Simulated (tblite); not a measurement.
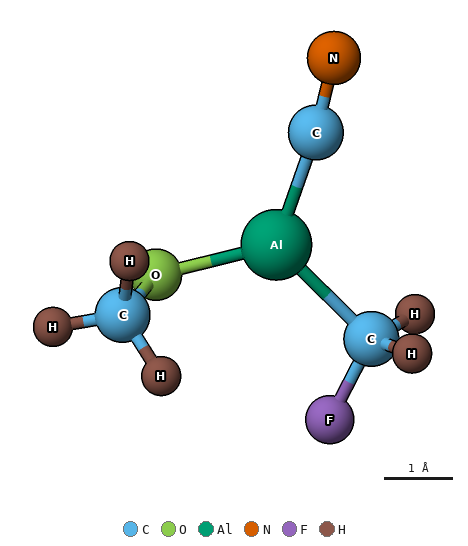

The input geometry (ball-and-stick view, seen at a tilt). Sticks mark near contacts. Bond lengths as drawn: Al–C 1.87 to 2.03 Å, Al–O 1.85 Å, C–F 1.41 Å, C–H 1.05 to 1.17 Å, C–N 1.20 Å and C–O 1.44 Å.

# Run report: C$_{3}$H$_{5}$AlFNO, geometry relaxation (part 1 of 2)

System: C$_{3}$H$_{5}$AlFNO, SMILES C[O][Al]([C]#N)[CH2]F.
Method: GFN2-xTB, R-SCC, ALPB solvent aniline (tblite 0.8.0).

The geometry: force field.

### Input (run.py)
```python
import json
import numpy as np
from ase import Atom, Atoms
from tblite.ase import TBLite
from ase.units import kcal, mol as mol_
from ase.units import Debye
from ase.optimize import LBFGS

molecule = Atoms([
    Atom("C", (-0.505600, -2.051900, 0.351900)),
    Atom("O", (-0.675100, -1.207600, -0.806800)),
    Atom("Al", (-0.348900, 0.562600, -0.379400)),
    Atom("C", (-1.682500, 1.737800, 0.204600)),
    Atom("N", (-2.613700, 2.415200, 0.533100)),
    Atom("C", (1.550000, 1.263700, -0.443600)),
    Atom("F", (2.422000, 0.239600, -0.854600)),
    Atom("H", (0.519200, -1.960100, 0.742700)),
    Atom("H", (-0.765300, -3.040900, 0.099900)),
    Atom("H", (-1.292700, -1.710900, 1.140300)),
    Atom("H", (1.593500, 2.094300, -1.136600)),
    Atom("H", (1.876100, 1.603000, 0.582600)),
])
start = molecule.get_positions()

molecule.calc = TBLite(method="GFN2-xTB", solvation=("alpb", "aniline"), verbosity=0)
opt = LBFGS(molecule, trajectory="opt.traj", logfile="-")
done = opt.run(fmax=0.2, steps=400)
print("converged:", done, "after", opt.nsteps, "steps")
print(f"E: {molecule.get_potential_energy() / (kcal / mol_):.6f} kcal/mol")
print(f"Dipole: {np.linalg.norm(molecule.get_dipole_moment()) / Debye:.4f} D")
print("Charges:", np.round(molecule.get_charges(), 4))
print("Final positions (angstrom):")
for a in molecule:
    print(f"{a.symbol:<2} {a.x:12.6f} {a.y:12.6f} {a.z:12.6f}")
print(f"largest displacement {np.linalg.norm(molecule.positions - start, axis=1).max():.4f} angstrom")
json.dump(dict(energy=molecule.get_potential_energy(), forces=molecule.get_forces().tolist(), dipole=molecule.get_dipole_moment().tolist(), charges=molecule.get_charges().tolist(),
               symbols=molecule.get_chemical_symbols(), start=start.tolist(), final=molecule.positions.tolist(), success=bool(done)), open("results.json", "w"))
```

Hardware: 1 thread of Intel Xeon @ 2.50GHz (Skylake/Cascade Lake), 189 GiB of memory available, shared host.

Launch command:
```bash
python run.py
```

### What the program printed
```
Step     Time          Energy          fmax
LBFGS:    0 19:25:22     -590.636267        6.465342
LBFGS:    1 19:25:22     -590.133882       20.599397
LBFGS:    2 19:25:22     -591.220499        1.400300
LBFGS:    3 19:25:22     -591.279600        0.697481
LBFGS:    4 19:25:22     -591.313489        0.713041
LBFGS:    5 19:25:22     -591.335183        0.688167
LBFGS:    6 19:25:22     -591.372683        0.501101
LBFGS:    7 19:25:22     -591.395303        0.487027
LBFGS:    8 19:25:22     -591.425686        0.746568
LBFGS:    9 19:25:22     -591.455890        1.085371
LBFGS:   10 19:25:22     -591.499053        1.090165
LBFGS:   11 19:25:22     -591.541767        0.689864
LBFGS:   12 19:25:22     -591.593589        0.587741
LBFGS:   13 19:25:22     -591.647653        0.640271
LBFGS:   14 19:25:22     -591.692077        0.792567
LBFGS:   15 19:25:22     -591.719227        0.761218
LBFGS:   16 19:25:22     -591.746224        1.159269
LBFGS:   17 19:25:22     -591.763969        0.566351
LBFGS:   18 19:25:22     -591.777070        0.254841
LBFGS:   19 19:25:22     -591.782638        0.274665
LBFGS:   20 19:25:22     -591.797386        0.321494
LBFGS:   21 19:25:22     -591.809383        0.300722
LBFGS:   22 19:25:22     -591.823692        0.332861
LBFGS:   23 19:25:22     -591.837680        0.366443
LBFGS:   24 19:25:22     -591.855472        0.399193
LBFGS:   25 19:25:22     -591.874908        0.469729
LBFGS:   26 19:25:22     -591.893204        0.366025
LBFGS:   27 19:25:22     -591.904796        1.212518
LBFGS:   28 19:25:22     -591.913706        0.723605
LBFGS:   29 19:25:22     -591.924225        0.506439
LBFGS:   30 19:25:22     -591.933156        0.898168
LBFGS:   31 19:25:22     -591.944602        0.747473
LBFGS:   32 19:25:22     -591.960183        0.414648
LBFGS:   33 19:25:22     -591.968725        0.365937
LBFGS:   34 19:25:22     -591.973637        0.409815
LBFGS:   35 19:25:22     -591.973037        0.797218
LBFGS:   36 19:25:22     -591.977407        0.118201
converged: True after 36 steps
E: -13651.323423 kcal/mol
Dipole: 2.2036 D
Charges: [ 2.780e-02 -3.222e-01  3.874e-01  1.270e-02 -2.056e-01  2.000e-04
 -2.646e-01  6.690e-02  6.280e-02  6.260e-02  8.680e-02  8.520e-02]
Final positions (angstrom):
C     -0.564431    -2.265824     0.481087
O     -0.402388    -0.899561     0.175788
Al    -0.260666     0.702491    -0.118303
C     -1.854368     1.884045     0.078727
N     -2.775539     2.562999     0.205071
C      1.590957     1.445481    -0.539913
F      2.344872     0.337584    -0.946004
H      0.385288    -2.666407     0.837526
H     -0.879213    -2.812128    -0.409975
H     -1.323081    -2.370487     1.258421
H      1.708258     2.190153    -1.336369
H      2.107311     1.836452     0.348044
largest displacement 1.0652 angstrom
```

### Trajectory as extended XYZ (Å, eV, eV/Å), 18 of the 37 frames kept, from step=0 to step=36
```
12
Properties=species:S:1:pos:R:3:forces:R:3 step=0 energy=-590.63627
C    -0.5056   -2.0519    0.3519   -1.1080   1.7947   1.0212
O    -0.6751   -1.2076   -0.8068    0.5109   2.2572   1.1110
Al   -0.3489    0.5626   -0.3794    0.9738  -3.4600  -1.4826
C    -1.6825    1.7378    0.2046   -5.0213   3.6615   1.7835
N    -2.6137    2.4152    0.5331    3.6559  -2.6093  -1.2576
C     1.5500    1.2637   -0.4436   -0.2937  -0.4206   1.0630
F     2.4220    0.2396   -0.8546   -0.2277   0.5711   0.1230
H     0.5192   -1.9601    0.7427   -0.4088  -0.1768   0.0292
H    -0.7653   -3.0409    0.0999   -0.0412  -1.1888  -0.4923
H    -1.2927   -1.7109    1.1403    1.3499  -0.5146  -0.7563
H     1.5935    2.0943   -1.1366    0.5174   0.2618  -0.2406
H     1.8761    1.6030    0.5826    0.0929  -0.1762  -0.9015
12
Properties=species:S:1:pos:R:3:forces:R:3 step=2 energy=-591.22050
C    -0.5297   -2.0168    0.3725   -0.0305  -0.6816  -0.3424
O    -0.6636   -1.1562   -0.7806    0.1842   0.9590   0.8167
Al   -0.3314    0.4885   -0.4117   -0.0427  -0.7921  -0.6268
C    -1.7104    1.7568    0.2139   -1.2053   0.6456   0.3022
N    -2.6126    2.4160    0.5337    1.0378  -0.6737  -0.3174
C     1.5424    1.2555   -0.4218   -0.4318   0.1026  -0.2044
F     2.4173    0.2523   -0.8518    0.0069   0.2462   0.0790
H     0.5091   -1.9641    0.7436   -0.4910  -0.0934   0.0875
H    -0.7653   -3.0638    0.0893    0.2007   0.5018  -0.1290
H    -1.2631   -1.7218    1.1247    0.2428   0.0127   0.2112
H     1.6054    2.0989   -1.1407    0.2862  -0.2554   0.2597
H     1.8789    1.5994    0.5631    0.2425   0.0284  -0.1364
12
Properties=species:S:1:pos:R:3:forces:R:3 step=4 energy=-591.31349
C    -0.5333   -2.0317    0.3653   -0.0705   0.0703   0.1286
O    -0.6572   -1.1252   -0.7460   -0.0558  -0.2208   0.3439
Al   -0.3326    0.4666   -0.4373   -0.0707   0.6761  -0.2154
C    -1.7227    1.7541    0.2119    0.0845  -0.3324  -0.2147
N    -2.6065    2.4156    0.5340   -0.0434   0.1169   0.0772
C     1.5254    1.2571   -0.4252   -0.0793  -0.0292   0.0344
F     2.4172    0.2633   -0.8486   -0.0065   0.1052   0.0217
H     0.4890   -1.9696    0.7479   -0.1308  -0.1604   0.1442
H    -0.7591   -3.0525    0.0788   -0.0154  -0.1262  -0.3705
H    -1.2494   -1.7241    1.1313    0.1592  -0.1310   0.1620
H     1.6184    2.0913   -1.1324    0.1812   0.0268   0.0208
H     1.8879    1.5999    0.5545    0.0475   0.0047  -0.1323
12
Properties=species:S:1:pos:R:3:forces:R:3 step=6 energy=-591.37268
C    -0.5419   -2.0441    0.3701   -0.0287  -0.0278   0.2463
O    -0.6560   -1.1082   -0.6889   -0.0645   0.1650  -0.0972
Al   -0.3412    0.4983   -0.4791   -0.1248   0.2722  -0.0745
C    -1.7389    1.7332    0.1952    0.2337  -0.2957  -0.3302
N    -2.5938    2.4172    0.5374   -0.3328   0.2974   0.2035
C     1.5077    1.2581   -0.4270    0.3921   0.1239  -0.0384
F     2.4164    0.2800   -0.8445   -0.0159  -0.1557  -0.0538
H     0.4635   -1.9889    0.7651    0.3106  -0.2241   0.1943
H    -0.7554   -3.0517    0.0386   -0.1284  -0.1673  -0.2540
H    -1.2270   -1.7382    1.1536   -0.1752  -0.2572   0.2596
H     1.6448    2.0881   -1.1240    0.0557   0.2414  -0.1481
H     1.8989    1.6012    0.5377   -0.1217   0.0278   0.0925
12
Properties=species:S:1:pos:R:3:forces:R:3 step=8 energy=-591.42569
C    -0.5509   -2.0627    0.3877    0.1042  -0.0678   0.0019
O    -0.6578   -1.0762   -0.6281    0.0290   0.2077   0.0792
Al   -0.3564    0.5449   -0.5305    0.1699  -0.3433   0.0711
C    -1.7642    1.7088    0.1618   -0.5120   0.5418  -0.0410
N    -2.5824    2.4236    0.5478    0.1626  -0.1930  -0.0164
C     1.5132    1.2695   -0.4352    0.3298   0.2260  -0.2165
F     2.4149    0.2867   -0.8439   -0.0093  -0.2619  -0.0885
H     0.4545   -2.0266    0.7960    0.2309  -0.2510   0.0059
H    -0.7595   -3.0564   -0.0206   -0.1175   0.2048   0.0736
H    -1.2158   -1.7727    1.1959   -0.2810  -0.3880   0.0744
H     1.6784    2.1009   -1.1245    0.0572   0.2831  -0.1926
H     1.9030    1.6050    0.5278   -0.1639   0.0415   0.2490
12
Properties=species:S:1:pos:R:3:forces:R:3 step=11 energy=-591.54177
C    -0.5520   -2.0947    0.4238    0.0434  -0.0689  -0.0994
O    -0.6562   -1.0159   -0.5076    0.2122  -0.1931   0.5846
Al   -0.3531    0.5970   -0.5938    0.2629  -0.1514   0.3850
C    -1.8323    1.7171    0.0796   -0.2962   0.6230  -0.0076
N    -2.5855    2.4361    0.5770    0.2096  -0.3455  -0.1689
C     1.5676    1.3200   -0.4770   -0.3286   0.0513  -0.0888
F     2.4079    0.2653   -0.8556   -0.1061   0.2506   0.0116
H     0.4684   -2.1291    0.8434   -0.3431  -0.0925  -0.3124
H    -0.7855   -3.0356   -0.1060    0.0233   0.3664   0.3567
H    -1.2339   -1.8955    1.2670    0.0889  -0.2990  -0.4254
H     1.7493    2.1652   -1.1556    0.3016  -0.0777   0.0273
H     1.8822    1.6149    0.5391   -0.0680  -0.0631  -0.2627
12
Properties=species:S:1:pos:R:3:forces:R:3 step=13 energy=-591.64765
C    -0.5518   -2.1278    0.4524   -0.0893   0.0125   0.0238
O    -0.6346   -0.9662   -0.3502    0.2518   0.0745   0.3494
Al   -0.3311    0.6239   -0.6168   -0.2298   0.1804   0.5697
C    -1.8908    1.7593   -0.0070    0.3404   0.1366  -0.1002
N    -2.5983    2.4377    0.5987    0.0612  -0.2202  -0.2165
C     1.5919    1.3706   -0.5217   -0.3841  -0.0719  -0.0203
F     2.3917    0.2675   -0.8658   -0.1022   0.3943   0.0001
H     0.4570   -2.2315    0.8608   -0.0697  -0.0402  -0.1578
H    -0.8087   -2.9914   -0.1555   -0.0115  -0.1459  -0.0074
H    -1.2445   -2.0341    1.2961    0.0106  -0.0433  -0.1918
H     1.8401    2.2179   -1.1825    0.2318  -0.2819   0.1672
H     1.8563    1.6190    0.5256   -0.0093   0.0049  -0.4163
12
Properties=species:S:1:pos:R:3:forces:R:3 step=15 energy=-591.71923
C    -0.5578   -2.1597    0.4758   -0.1067   0.0643  -0.0403
O    -0.5972   -0.9101   -0.1775    0.1668   0.2019  -0.0204
Al   -0.3289    0.6575   -0.6062   -0.4189   0.0171   0.6354
C    -1.9214    1.8025   -0.0912    0.2880   0.1113   0.2399
N    -2.6026    2.4242    0.6041    0.2041  -0.3100  -0.5001
C     1.5804    1.4102   -0.5646   -0.0320  -0.0239  -0.0506
F     2.3716    0.2978   -0.8747   -0.0190   0.0302  -0.1260
H     0.4374   -2.3261    0.8679    0.2641  -0.1013  -0.0021
H    -0.8282   -2.9604   -0.2069   -0.0139  -0.0404  -0.1774
H    -1.2503   -2.1574    1.3137   -0.1787   0.0791   0.0506
H     1.9376    2.2418   -1.1916   -0.0861  -0.1854   0.0863
H     1.8363    1.6245    0.4851   -0.0677   0.1570  -0.0953
12
Properties=species:S:1:pos:R:3:forces:R:3 step=17 energy=-591.76397
C    -0.5583   -2.1608    0.4743    0.0187  -0.0942   0.1222
O    -0.5781   -0.9050   -0.1561    0.0173   0.0433  -0.0255
Al   -0.3426    0.6637   -0.5505    0.0049   0.1580   0.2054
C    -1.8943    1.8210   -0.0994    0.4883  -0.2516  -0.1379
N    -2.6024    2.4076    0.5876   -0.3574   0.2416   0.0512
C     1.5623    1.4107   -0.5736    0.0484  -0.1056   0.0818
F     2.3662    0.3100   -0.8819   -0.0035  -0.1774  -0.1287
H     0.4440   -2.3365    0.8555    0.0901  -0.1303   0.0634
H    -0.8320   -2.9601   -0.2079   -0.0176  -0.0059  -0.2855
H    -1.2635   -2.1656    1.3032   -0.0623   0.0741   0.0931
H     1.9466    2.2287   -1.1863   -0.1706   0.0894  -0.1206
H     1.8291    1.6313    0.4694   -0.0563   0.1585   0.0811
```

Time and hardware: the tblite run behind this (12 atoms in its input) needed 1.9 s (wall time) on one thread of Intel Xeon at 2.5 GHz (Skylake/Cascade Lake). The machine was shared, so the time is rough.
